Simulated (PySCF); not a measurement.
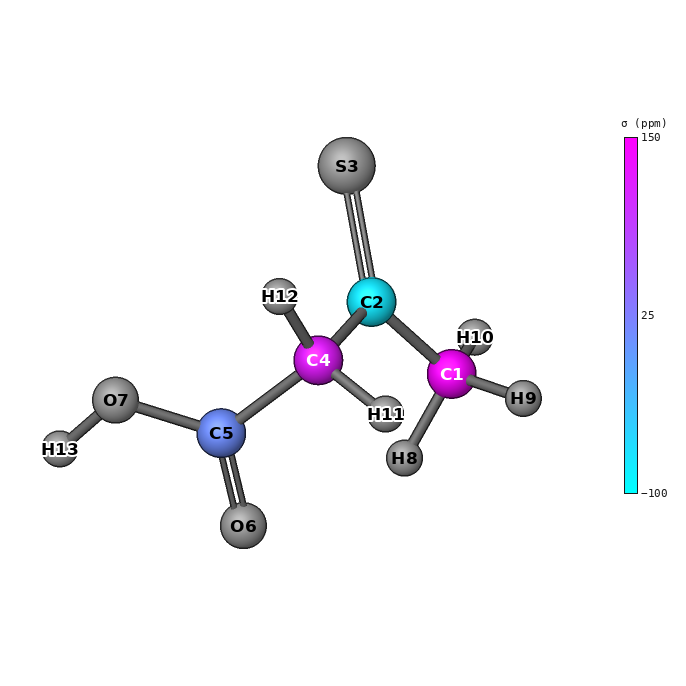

Atoms are coloured by their isotropic NMR shieldings (C only, the others grey). Geometry: a distorted geometry made from a computed GFN2-xTB structure, not a minimum. Level of theory: GIAO PBE0/pcSseg-1 NMR shielding, non-relativistic, gas phase (PySCF 2.14.0).

Which C atom is the most shielded (lowest chemical shift)?

Answer. C1 (143.8 ppm).

Which C atom is the least shielded (highest chemical shift)?

Answer. C2 (−78.0 ppm).

How wide is the range of C shifts?

Answer. 221.8 ppm.

List the isotropic NMR shieldings of the C atoms.

```json
{"atom": "C1", "σ (ppm)": "143.8"}
{"atom": "C2", "σ (ppm)": "−78.0"}
{"atom": "C4", "σ (ppm)": "122.1"}
{"atom": "C5", "σ (ppm)": "9.7"}
```

Run time: the PBE0/pcSseg-1 NMR shielding run behind this (13 atoms in its input) took 15 s on one thread (processor not recorded).
